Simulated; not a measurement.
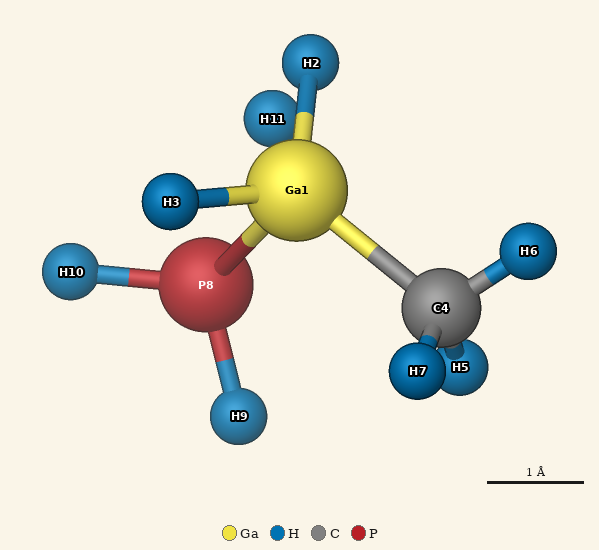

**Figure 1.** The starting structure (ball-and-stick view, seen at a tilt; atoms are numbered from 1 in the order of the input). Sticks mark near contacts. Bond lengths as drawn: C–Ga 1.98 Å, C–H 1.11 Å, Ga–H 1.57 to 1.92 Å, Ga–P 2.59 Å and H–P 1.42 Å.

## Geometry relaxation, with input and output: CH₈GaP (part 1 of 2)

CH₈GaP, computed with RKS B3LYP/def2-mTZVP.

The input holds or restrains some coordinates. It belongs to a series of runs on one base structure; here: pulled along the bonds that form and break, towards end A. Figures and captions count atoms from 1; the log counts them from 0 in places.

**The input**
```yaml
crystal:
  periodic: [false, false, false]
  atoms:
    - { symbol: Ga, position_ang: [0.0, 0.0, 0.0] }
    - { symbol: H, position_ang: [0.0, 0.0, 1.92] }
    - { symbol: H, position_ang: [1.3596, 0.0, -0.785] }
    - { symbol: C, position_ang: [-1.7147, 0.0, -0.99] }
    - { symbol: H, position_ang: [-2.2748, -0.9305, -0.7608] }
    - { symbol: H, position_ang: [-2.3188, 0.8797, -0.6846] }
    - { symbol: H, position_ang: [-1.513, 0.0508, -2.0803] }
    - { symbol: P, position_ang: [0.1083, -2.4555, 0.8167] }
    - { symbol: H, position_ang: [-0.6601, -3.2775, -0.0496] }
    - { symbol: H, position_ang: [1.4579, -2.897, 0.8134] }
    - { symbol: H, position_ang: [0.0432, -0.9792, 1.9729] }
basis:
  gaussian: { orbitals: def2-mTZVP }
hamiltonian:
  xc: b3lyp
relax:
  f_tol: 0.15
  max_steps: 25
  restrain:
    - { distance: [0, 7], at: 3.49, k: 30.0 }
    - { distance: [10, 1], at: 1.86, k: 30.0 }
    - { distance: [0, 1], at: 1.57, k: 30.0 }
    - { distance: [10, 7], at: 1.42, k: 30.0 }
output:
  orbitals: {}
```

Run on 2 threads of Intel Xeon (Sapphire Rapids), 32 GiB of memory available, shared host.

Run as:
```bash
dft run input.yaml --threads 2 --pin off --max-ram 3072MiB --backend cpu --events-out ev --progress --plain --runs-dir out
```

**Log**
```
The last accepted step is kept in [file] (removed where the run ends without a failure and the disk answers)
Engine: dft, x86_64-unknown-linux-gnu
Functional definition: B3LYP
  parameter a0 = 0.2
  parameter ax = 0.72
  parameter ac = 0.81
  exchange = (1 - a0 - ax)*slater_x + ax*b88_x + a0*exact_x
  correlation = (1 - ac)*vwn_rpa_c + ac*lyp_c
1037 factors; integrals over basis functions are off by at most 8.0e-4 eV
mean field evaluation 1: about -62825.5966 eV, gradient 6.2e1 eV
mean field evaluation 2: about -62814.6904 eV, gradient 8.5e1 eV
mean field evaluation 4: about -62833.6649 eV, gradient 2.8e0 eV
mean field evaluation 8: about -62833.7156 eV, gradient 5.4e-2 eV
mean field evaluation 16: about -62833.7156 eV, gradient 7.2e-5 eV
mean field -62833.71563973 eV, -2309.0964595380 hartree, gradient 7.2e-5 eV, S^2 0.000000; 0 other end points of the search recorded, 0 dependent functions left out
the calculation of the forces begins
reference -62833.71593562 eV, -2309.0964704118 hartree; 30, 30 occupied and 71, 71 virtual orbitals, 1037 factors
relax step   1: F+E_penalty+E_count = -62833.71563973 eV  Δ(F+E_penalty+E_count) = +0.000e0 eV  max|allowed force component| = 2.282e0 eV/Å  E_restraint = 28.68442170 eV  max|allowed force component, restraints' pulls added| = 3.600e1 eV/Å  Δτ_max = 0.0000 Å  (26 SCF iters, accepted)
  distance Ga 0 - P 7 = 2.5900 Å
  distance H 10 - H 1 = 0.9816 Å
  distance Ga 0 - H 1 = 1.9200 Å
  distance H 10 - P 7 = 1.8763 Å
these checks for a lower state are left out or cut short: starts, cluster_reference, orbital_swaps, neighbouring_geometries, increment
1037 factors; integrals over basis functions are off by at most 6.2e-4 eV
mean field -62833.40552888 eV, -2309.0850631743 hartree, gradient 8.9e-5 eV, S^2 0.000000; 0 other end points of the search recorded, 0 dependent functions left out
the calculation of the forces begins
reference -62833.40582744 eV, -2309.0850741462 hartree; 30, 30 occupied and 71, 71 virtual orbitals, 1037 factors
relax step   2: F+E_penalty+E_count = -62833.40552888 eV  Δ(F+E_penalty+E_count) = +3.101e-1 eV  max|allowed force component| = 1.708e0 eV/Å  E_restraint = 13.03476627 eV  max|allowed force component, restraints' pulls added| = 2.428e1 eV/Å  Δτ_max = 0.1950 Å  (30 SCF iters, accepted)
  distance Ga 0 - P 7 = 2.8503 Å
  distance H 10 - H 1 = 1.3048 Å
  distance Ga 0 - H 1 = 1.8287 Å
  distance H 10 - P 7 = 1.7108 Å
these checks for a lower state are left out or cut short: starts, cluster_reference, orbital_swaps, neighbouring_geometries, increment
1037 factors; integrals over basis functions are off by at most 6.2e-4 eV
mean field -62833.84127365 eV, -2309.1010764995 hartree, gradient 8.2e-5 eV, S^2 0.000000; 0 other end points of the search recorded, 0 dependent functions left out
the calculation of the forces begins
reference -62833.84157395 eV, -2309.1010875353 hartree; 30, 30 occupied and 71, 71 virtual orbitals, 1037 factors
relax step   3: F+E_penalty+E_count = -62833.84127365 eV  Δ(F+E_penalty+E_count) = -4.357e-1 eV  max|allowed force component| = 1.956e0 eV/Å  E_restraint = 3.69599774 eV  max|allowed force component, restraints' pulls added| = 1.175e1 eV/Å  Δτ_max = 0.1949 Å  (29 SCF iters, accepted)
  distance Ga 0 - P 7 = 3.1014 Å
  distance H 10 - H 1 = 1.6210 Å
  distance Ga 0 - H 1 = 1.7133 Å
  distance H 10 - P 7 = 1.5531 Å
these checks for a lower state are left out or cut short: starts, cluster_reference, orbital_swaps, neighbouring_geometries, increment
1037 factors; integrals over basis functions are off by at most 7.0e-4 eV
mean field evaluation 32: about -62834.6195 eV, gradient 3.9e-3 eV
mean field -62834.61951161 eV, -2309.1296762168 hartree, gradient 8.8e-6 eV, S^2 0.000000; 0 other end points of the search recorded, 0 dependent functions left out
the calculation of the forces begins
reference -62834.61981347 eV, -2309.1296873100 hartree; 30, 30 occupied and 71, 71 virtual orbitals, 1037 factors
relax step   4: F+E_penalty+E_count = -62834.61951161 eV  Δ(F+E_penalty+E_count) = -7.782e-1 eV  max|allowed force component| = 1.703e0 eV/Å  E_restraint = 0.32724779 eV  max|allowed force component, restraints' pulls added| = 4.262e0 eV/Å  Δτ_max = 0.1947 Å  (28 SCF iters, accepted)
  distance Ga 0 - P 7 = 3.3580 Å
  distance H 10 - H 1 = 1.8304 Å
  distance Ga 0 - H 1 = 1.6098 Å
  distance H 10 - P 7 = 1.4639 Å
these checks for a lower state are left out or cut short: starts, cluster_reference, orbital_swaps, neighbouring_geometries, increment
1037 factors; integrals over basis functions are off by at most 7.7e-4 eV
mean field -62835.41744018 eV, -2309.1589995508 hartree, gradient 5.1e-6 eV, S^2 0.000000; 0 other end points of the search recorded, 0 dependent functions left out
the calculation of the forces begins
reference -62835.41774525 eV, -2309.1590107621 hartree; 30, 30 occupied and 71, 71 virtual orbitals, 1037 factors
relax step   5: F+E_penalty+E_count = -62835.41744018 eV  Δ(F+E_penalty+E_count) = -7.979e-1 eV  max|allowed force component| = 9.914e-1 eV/Å  E_restraint = 0.04372983 eV  max|allowed force component, restraints' pulls added| = 1.436e0 eV/Å  Δτ_max = 0.1946 Å  (28 SCF iters, accepted)
  distance Ga 0 - P 7 = 3.4788 Å
  distance H 10 - H 1 = 1.8828 Å
  distance Ga 0 - H 1 = 1.5810 Å
  distance H 10 - P 7 = 1.4664 Å
these checks for a lower state are left out or cut short: starts, cluster_reference, orbital_swaps, neighbouring_geometries, increment
1037 factors; integrals over basis functions are off by at most 7.9e-4 eV
mean field -62835.66367260 eV, -2309.1680484256 hartree, gradient 7.0e-6 eV, S^2 0.000000; 0 other end points of the search recorded, 0 dependent functions left out
the calculation of the forces begins
reference -62835.66398009 eV, -2309.1680597254 hartree; 30, 30 occupied and 71, 71 virtual orbitals, 1037 factors
relax step   6: F+E_penalty+E_count = -62835.66367260 eV  Δ(F+E_penalty+E_count) = -2.462e-1 eV  max|allowed force component| = 4.847e-1 eV/Å  E_restraint = 0.01440959 eV  max|allowed force component, restraints' pulls added| = 5.692e-1 eV/Å  Δτ_max = 0.1998 Å  (28 SCF iters, accepted)
  distance Ga 0 - P 7 = 3.4819 Å
  distance H 10 - H 1 = 1.8786 Å
  distance Ga 0 - H 1 = 1.5781 Å
  distance H 10 - P 7 = 1.4419 Å
these checks for a lower state are left out or cut short: starts, cluster_reference, orbital_swaps, neighbouring_geometries, increment
1037 factors; integrals over basis functions are off by at most 8.0e-4 eV
mean field -62835.70348475 eV, -2309.1695114951 hartree, gradient 1.0e-5 eV, S^2 0.000000; 0 other end points of the search recorded, 0 dependent functions left out
the calculation of the forces begins
reference -62835.70379221 eV, -2309.1695227940 hartree; 30, 30 occupied and 71, 71 virtual orbitals, 1037 factors
relax step   7: F+E_penalty+E_count = -62835.70348475 eV  Δ(F+E_penalty+E_count) = -3.981e-2 eV  max|allowed force component| = 4.199e-1 eV/Å  E_restraint = 0.00361313 eV  max|allowed force component, restraints' pulls added| = 1.091e-1 eV/Å  Δτ_max = 0.0864 Å  (27 SCF iters, accepted)
  distance Ga 0 - P 7 = 3.4914 Å
  distance H 10 - H 1 = 1.8738 Å
  distance Ga 0 - H 1 = 1.5711 Å
  distance H 10 - P 7 = 1.4268 Å
1037 factors; integrals over basis functions are off by at most 8.0e-4 eV
mean field evaluation 64: about -62835.6799 eV, gradient 1.4e-1 eV
```

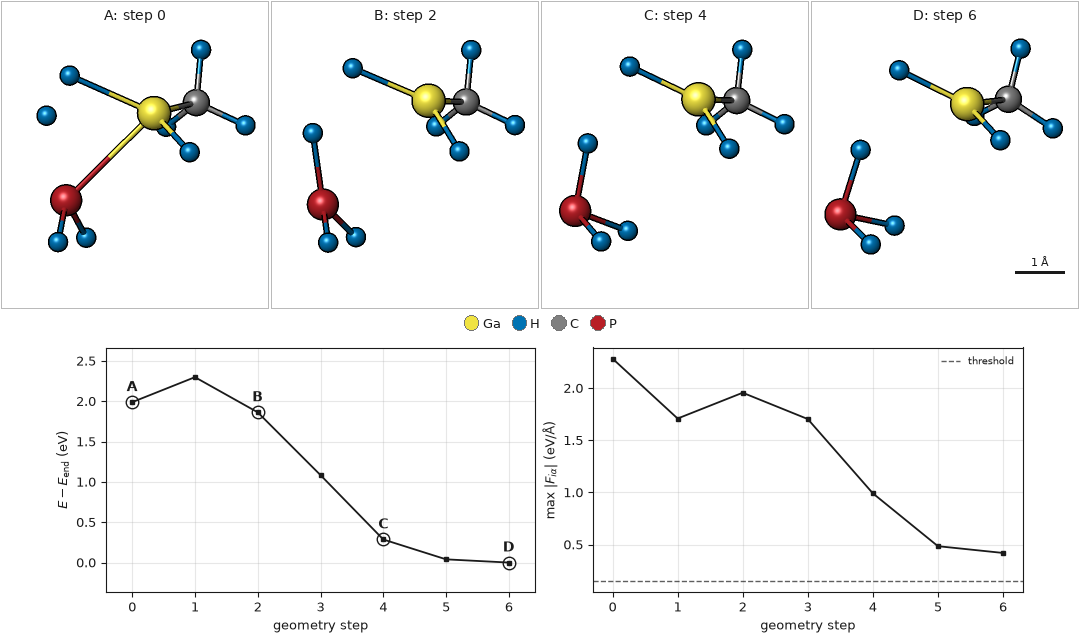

**Figure 2.** Frames of the restrained relaxation (ball-and-stick view, seen at a tilt) above the curves, on which the letters mark them (the first geometry is step 0 here and step 1 in the log).

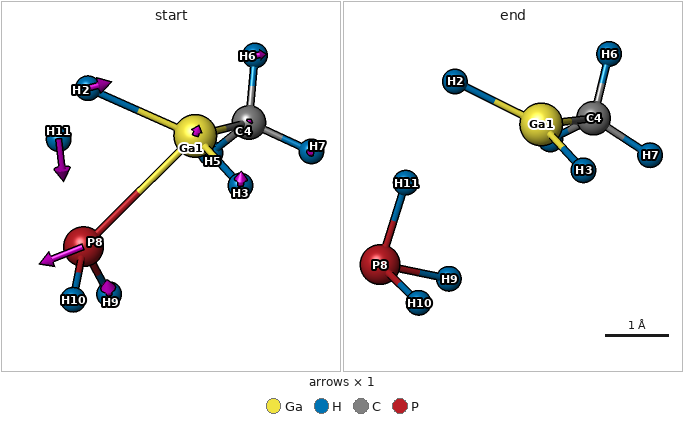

**Figure 3.** Before (left) and after (right) the restrained relaxation, at one scale (ball-and-stick view, seen at a tilt). The pink arrows give the displacements, at true length. Over 6 geometry steps the energy falls by 1.988 eV. The largest force component goes from 2.3 to 0.42 eV/Å. The atom that moves furthest after the best rigid fit is P8 (0.79 Å). Largest moves by element: P 0.79 Å, H 0.75 Å, Ga 0.20 Å, C 0.08 Å. Among the contacts that change: Ga1–P8 2.590 → 3.491 Å, P8–H11 1.876 → 1.427 Å, Ga1–H2 1.920 → 1.571 Å, C4–H5 1.110 → 1.092 Å. New bonds form: P8–H11 (1.88 → 1.43 Å). Bonds break: Ga1–P8 (2.59 → 3.49 Å). Among the angles that change: H9–P8–H10 109.4° → 94.0°, Ga1–C4–H7 109.5° → 112.4°, H5–C4–H6 109.4° → 106.6°. (Atoms are counted from 1 in the order of the input.)

```
mean field -62835.70348475 eV, -2309.1695114951 hartree, gradient 1.0e-5 eV, S^2 0.000000; 1 other end points of the search recorded, 0 dependent functions left out
the calculation of the forces begins
reference -62835.70379221 eV, -2309.1695227940 hartree; 30, 30 occupied and 71, 71 virtual orbitals, 1037 factors
Total energy: -62835.70379221 eV, -2309.1695227940 hartree
Atom 0 at    -0.023940     0.195702     0.020197 Å, force    -0.044573     0.062569    -0.157554 eV/Å
Atom 1 at    -0.073828     0.253762     1.589401 Å, force    -0.027367     0.419865     0.112031 eV/Å
Atom 2 at     1.388490     0.245722    -0.684022 Å, force    -0.026483    -0.008931     0.009851 eV/Å
Atom 3 at    -1.729058     0.079504    -1.000641 Å, force     0.035893    -0.008095    -0.004744 eV/Å
Atom 4 at    -2.337987    -0.751732    -0.637939 Å, force     0.000829     0.002914    -0.010321 eV/Å
Atom 5 at    -2.320991     0.987395    -0.854668 Å, force     0.031590     0.004462    -0.002767 eV/Å
```

The B3LYP/def2-mTZVP relaxation behind this (11 atoms in its input) needed 17 s of wall time on 2 threads of Intel Xeon Platinum 8488C (Sapphire Rapids). The machine was shared, and the program was a development build.
